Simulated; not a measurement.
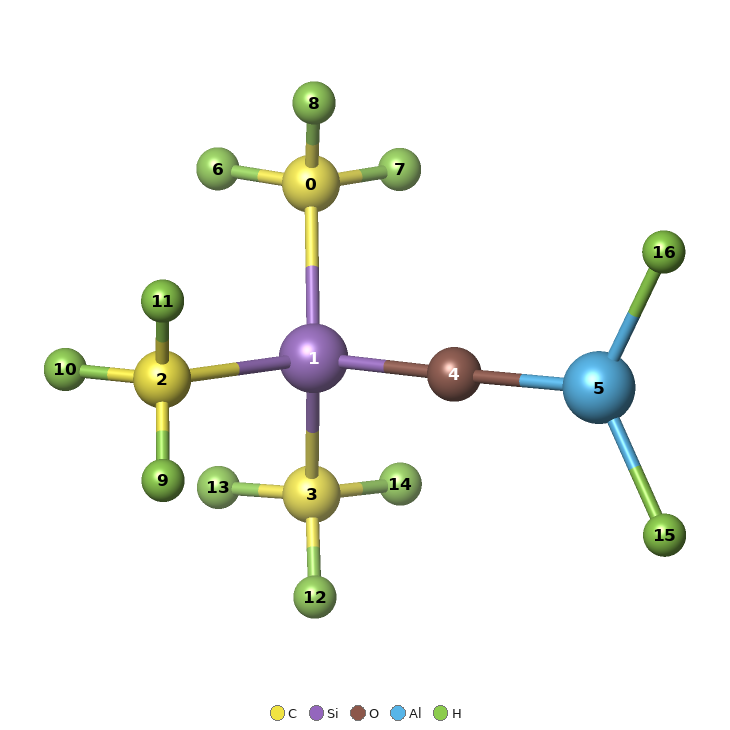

Starting geometry of the run. Atoms are numbered from 0, in the order of the input.

Input:

```yaml
crystal:
  periodic: [false, false, false]
  atoms:
    - {symbol: C, position_ang: [-0.013226, -1.664237, 1.057664]}
    - {symbol: Si, position_ang: [0.116964, -0.219477, -0.119628]}
    - {symbol: C, position_ang: [1.911409, 0.177910, -0.455450]}
    - {symbol: C, position_ang: [-0.765704, -0.614105, -1.718073]}
    - {symbol: O, position_ang: [-0.585603, 1.090701, 0.565039]}
    - {symbol: Al, position_ang: [-1.306895, 2.415328, 1.293171]}
    - {symbol: H, position_ang: [0.452464, -2.559879, 0.636863]}
    - {symbol: H, position_ang: [-1.058349, -1.902114, 1.273535]}
    - {symbol: H, position_ang: [0.482820, -1.442436, 2.006279]}
    - {symbol: H, position_ang: [2.003847, 1.031093, -1.132831]}
    - {symbol: H, position_ang: [2.423692, -0.671338, -0.916224]}
    - {symbol: H, position_ang: [2.438667, 0.423305, 0.470365]}
    - {symbol: H, position_ang: [-0.714567, 0.229072, -2.411993]}
    - {symbol: H, position_ang: [-0.319999, -1.482442, -2.211469]}
    - {symbol: H, position_ang: [-1.820938, -0.837577, -1.539201]}
    - {symbol: H, position_ang: [-1.954855, 3.523908, 0.369573]}
    - {symbol: H, position_ang: [-1.308824, 2.501791, 2.872678]}
basis:
  gaussian: {orbitals: "6-31G*"}
hamiltonian: {xc: {name: revPBE}}
md: {timestep: 0.5 fs, n_steps: 50, ensemble: nvt_langevin, temperature: 1500, initial_velocities: maxwell_boltzmann, friction: 0.01, seed: 980}
```

Command:

```sh
dft run in.yaml --threads 4 --pin off --events-out ev --progress --plain --max-ram 11315MiB
```

What the program printed (its end):

```
mean field -19808.38576310 eV, -727.9447501879 hartree, gradient 1.1e-5 eV, S^2 0.000000; 1 other end points of the search recorded, 0 dependent functions left out
the calculation of the forces begins
reference -19808.38582280 eV, -727.9447523816 hartree; 32, 32 occupied and 88, 88 virtual orbitals, 1538 factors
md step    50: t =    25.00 fs  T =  1108.0 K  F+E_penalty+E_count = -19808.38576310 eV  E_kin = 2.434661 eV  (31 SCF iters)
Total energy: -19808.38582280 eV, -727.9447523816 hartree
Atom 0 at    -0.034699    -1.742555     1.005380 Å, force     0.644761     0.878210    -2.057681 eV/Å
Atom 1 at     0.113393    -0.199834    -0.223211 Å, force     1.120774     0.370416     0.517132 eV/Å
Atom 2 at     2.062033     0.088605    -0.442998 Å, force    -0.909590    -0.428680     1.287779 eV/Å
Atom 3 at    -1.012503    -0.265453    -1.812256 Å, force    -0.545216    -1.421770     2.301183 eV/Å
Atom 4 at    -0.433701     1.140677     0.664366 Å, force    -0.617756     0.416110     0.174857 eV/Å
Atom 5 at    -1.472137     2.350794     1.399477 Å, force    -0.382331     0.093284    -1.686279 eV/Å
Atom 6 at     0.585774    -2.585840     0.655978 Å, force     0.861186     0.283960     0.581759 eV/Å
Atom 7 at    -0.969026    -2.179997     0.770721 Å, force    -2.068126    -0.364154     0.403282 eV/Å
Atom 8 at     0.065053    -1.393472     2.036825 Å, force     0.142787    -0.368643     0.171637 eV/Å
Atom 9 at     2.295366     1.191616    -0.649011 Å, force     0.095224    -1.518434    -0.146933 eV/Å
Atom 10 at     2.434812    -0.720867    -1.141308 Å, force     0.158084     1.129972     0.262731 eV/Å
Atom 11 at     2.427610    -0.198693     0.625319 Å, force    -0.189233     0.587875    -1.508038 eV/Å
Atom 12 at    -0.965598     0.639940    -2.389486 Å, force    -0.250837     0.787535    -0.337720 eV/Å
Atom 13 at    -0.876655    -1.136737    -2.453436 Å, force     0.301346    -0.296929    -0.307483 eV/Å
Atom 14 at    -2.015054    -0.456452    -1.284691 Å, force     0.656934     0.657938    -0.971414 eV/Å
Atom 15 at    -2.515666     3.387477     0.416038 Å, force     0.946851    -0.885723     0.784875 eV/Å
Atom 16 at    -1.479443     2.432238     2.959175 Å, force     0.035142     0.079035     0.530313 eV/Å
Dipole moment:    -0.015583    -0.181636    -0.081268 e Å
```

The calculation finished and met its thresholds.

Time and hardware: the run behind this (17 atoms in its input) took 1.7 min of wall time on 4 threads of Arm Neoverse V2. The host was shared, so the time is rough. The program was a development build.
